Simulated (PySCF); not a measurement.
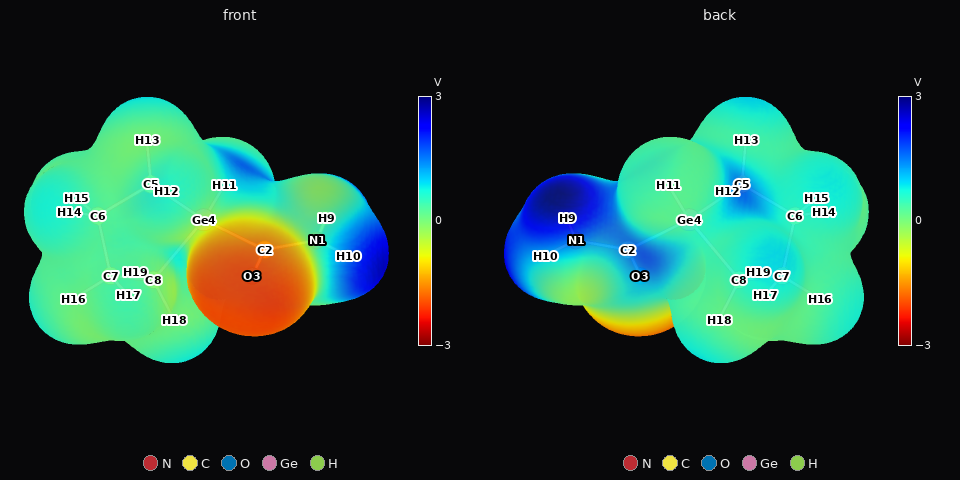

*C5H11GeNO (SMILES N[C](=O)[GeH]1[CH2]CC[CH2]1). The molecular electrostatic potential painted on the density surface at 0.004 e/bohr³, seen from the front and from behind; the colour scale runs from red (negative) to blue (positive).*

Geometry: PBE0-D3(BJ)/def2-SVP.

Method: PySCF 2.14.0, B3LYP/def2-SVPD, SCF density, gas phase.

| atom | x (Å) | y (Å) | z (Å) |
| --- | --- | --- | --- |
| N | 3.3452 | -0.1739 | 0.0333 |
| C | 2.0745 | 0.0541 | 0.4448 |
| O | 1.7939 | 0.4050 | 1.5755 |
| Ge | 0.5713 | -0.2056 | -0.8417 |
| C | -0.6107 | 1.3616 | -0.7161 |
| C | -1.9605 | 0.7560 | -0.3072 |
| C | -1.7298 | -0.4401 | 0.6223 |
| C | -0.7462 | -1.4193 | -0.0311 |
| H | 3.5553 | -0.4489 | -0.9153 |
| H | 4.1076 | -0.0379 | 0.6897 |
| H | 1.0621 | -0.5942 | -2.2583 |
| H | -0.2073 | 1.9979 | 0.0879 |
| H | -0.6648 | 1.9632 | -1.6341 |
| H | -2.6096 | 1.5063 | 0.1739 |
| H | -2.4988 | 0.4111 | -1.2083 |
| H | -2.6834 | -0.9316 | 0.8776 |
| H | -1.2932 | -0.0765 | 1.5684 |
| H | -0.2976 | -2.1173 | 0.6898 |
| H | -1.2348 | -2.0143 | -0.8198 |

> Describe the electrostatic potential map.

The most negative region (about −2.1 V) lies over O3, the most positive (about +2.9 V) over H9. O3 is a likely acceptor of a hydrogen bond.

> What dipole moment does the calculation give?

Its dipole moment is 2.94 D.

Cost: the TDDFT B3LYP/def2-SVPD run behind this (19 atoms in its input) took 11 min (wall time) on one thread of Intel Xeon at 2.5 GHz, with a peak memory of 1.1 GiB. The host was shared with other jobs, which can slow a run.
